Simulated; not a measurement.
# Ga₄AsP₃: an alloy's bands

An alloy of GaP and GaAs with 25 % of GaAs (Ga₄AsP₃, 16 atoms in one periodic arrangement; its atoms are relaxed, its cell lies between those of the end members). The parent structure has space group F4̄3m. The map gives the weight that the alloy's states hold at each wave vector k of the two-atom cell. For this picture levels are drawn 160 meV wide (full width at half height); bright means much weight. Calculated with the PBE functional (a plane-wave cutoff of 420 eV and 6 × 6 × 6 k-points). Zero is the highest filled state on the path.

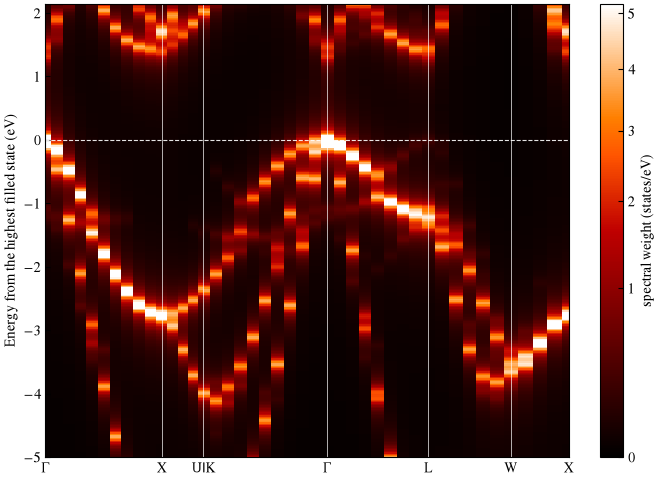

The table counts levels that hold over a fifth of a state; what lies within 0.08 eV is counted together and can hold more than one state. Of the labelled points, Γ and L have the lowest empty level, at 1.31 eV.

| point | highest filled level (eV) | small-cell states held | lowest empty level (eV) | small-cell states held  |
| --- | --- | --- | --- | --- |
| Γ | 0.00 | 2.85 | 1.31 | 0.43 |
| X | −2.72 | 1.47 | 1.38 | 0.58 |
| U | −2.35 | 0.95 | 2.03 | 0.95 |
| K | −2.37 | 0.96 | 2.02 | 0.95 |
| L | −1.08 | 0.46 | 1.31 | 0.24 |
| W | −3.31 | 0.30 | over 2.1 | – |

One arrangement and one direction of each kind are shown; averaging over many would merge split levels into broadened bands. The functional's gaps are too small as a rule. Spin–orbit coupling is left out.

Run time: 75 s on 4 threads of Intel Xeon Platinum 8488C (Sapphire Rapids), shared host (SCF, states at listed k-points, fields at the nuclei and DOS, PBE, Ga4AsP3, 16 atoms, k-mesh 6×6×6, cutoff 420 eV).
